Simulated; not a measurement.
# Into the barrier: Ti/LiH/Ti

The density of states of Ti/LiH/Ti, layer by layer along the current (PBE). Dotted lines bound the barrier, the dashed one is the Fermi level; the scale's end colour stands for higher values too. The parts are Ti hcp (0001), LiH rock salt (111) and Ti hcp (0001). To fit on one net, parts of the stack are strained in the plane by up to 3.3 %. The barrier's end planes leave it with Li₅H₄ in the cell rather than whole units of LiH. The stack stands between vacuum, so its outermost layers are free surfaces.

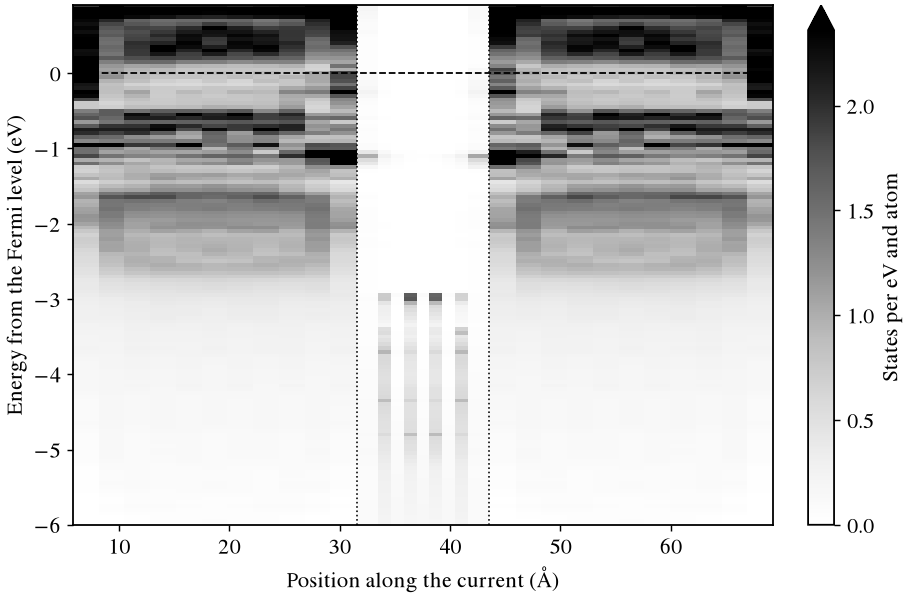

Within 0.15 eV of the Fermi level the layers inside the left electrode have 0.80 to 1.1 states per eV and atom and those inside the right one about 0.89; the barrier's first layer has 0.083 (Li), its last one 0.11 (Li), and those between them 0.0026 to 0.019 (H) and 0.0027 to 0.0040 (Li). States of a metal reach a little way into an insulator beside it; here few of them are left in the middle. Only some of the empty bands were computed, so the map stops below the last of them and may lack states near its top.

Run time: 2.9 min on 4 threads of Arm Neoverse V2, shared host (SCF, transmission and DOS, PBE, Li5Ti22H4, 31 atoms, k-mesh 12×12×1, cutoff 420 eV).
